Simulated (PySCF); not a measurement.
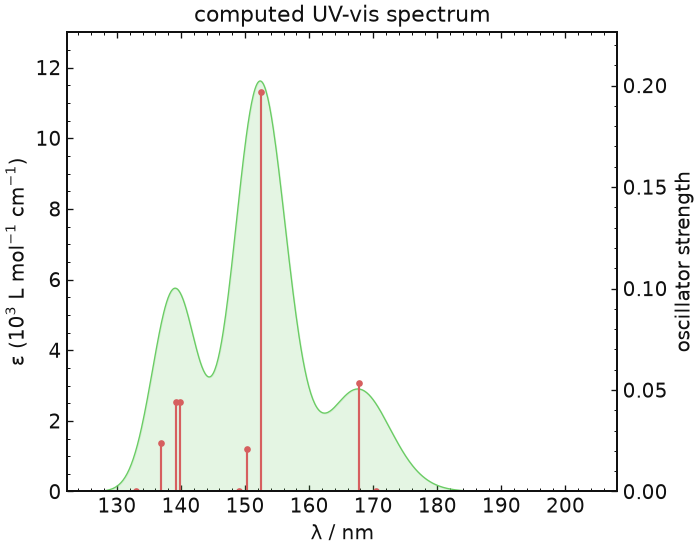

Computed absorption of BNH₄ (boranamine), SMILES BN. Vertical TDDFT excitations, ωB97X-D/aug-cc-pVTZ in PySCF, at a PBE0-D3(BJ)/def2-TZVP geometry (no frequency check), gas phase. The lowest 10 singlet states are shown; each is broadened by a Gaussian of 1/e half-width 0.30 eV. Sticks give oscillator strengths (right axis). States within 0.01 eV of each other are merged, with their strengths summed. The highest state may be half of a pair whose partner wasn't computed.

Q: Does any vertical transition fall in the visible?

A: No singlet lies below 3.1 eV (beyond 400 nm), so at this level no vertical transition falls in the visible.

Q: List the transitions behind the spectrum.

A:
```csv
state,E (eV),λ (nm),f,main character
S1,7.27,170,0.000,HOMO−1 → LUMO+6 (54 %)
S2,7.39,168,0.053,HOMO → LUMO (77 %)
S3,8.13,153,0.197,HOMO → LUMO+2 (56 %)
S4,8.25,150,0.021,HOMO−1 → LUMO (81 %)
S5,8.32,149,0.000,HOMO → LUMO+1 (72 %)
S6,8.87,140,0.044,HOMO−1 → LUMO+3 (89 %)
S7/S8,8.90,139,0.044,HOMO−1/HOMO → LUMO+1/LUMO+3
S9,9.06,137,0.024,HOMO → LUMO+6 (38 %)
S10,9.33,133,0.000,HOMO−1 → LUMO+2 (52 %)
```

Note: core orbitals are frozen in the response.

The TDDFT wB97X-D/aug-cc-pVTZ run behind this (6 atoms in its input) needed 17 s on one thread of Arm Neoverse V2, with a peak memory of 0.6 GiB. The host was shared with other jobs, which can slow a run.
